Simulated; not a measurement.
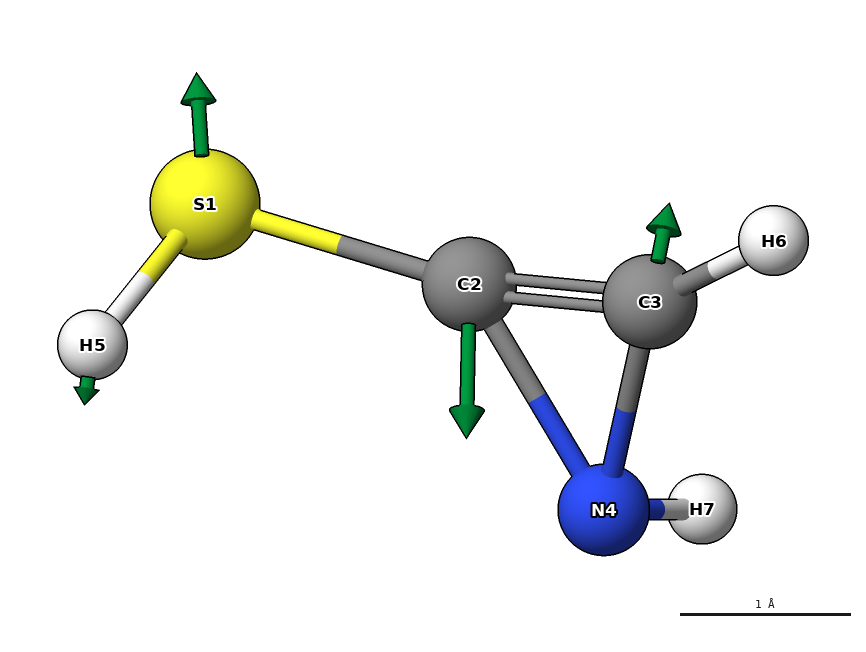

Arrows show the forces on the atoms, 1 Å of arrow for 1 eV/Å; forces under a tenth of the largest aren't drawn. Level of theory: PBE0-D4/def2-TZVP.

On which atom is the force largest, and how large is it?

Answer. On C2: 0.71 eV/Å.

List the force components in the frame of the picture (x right, y up, z towards the viewer), in eV/Å.

```
atom     Fx     Fy     Fz
  S1  −0.03   0.49  −0.13
  C2  −0.01  −0.67   0.23
  C3   0.07   0.35  −0.12
  N4   0.00   0.00   0.00
  H5  −0.02  −0.17   0.01
  H6   0.00   0.00   0.00
  H7   0.00   0.00   0.00
```

Time and hardware: the run behind this (7 atoms in its input) took 22 s on 2 threads (processor not recorded). The program was a development build.
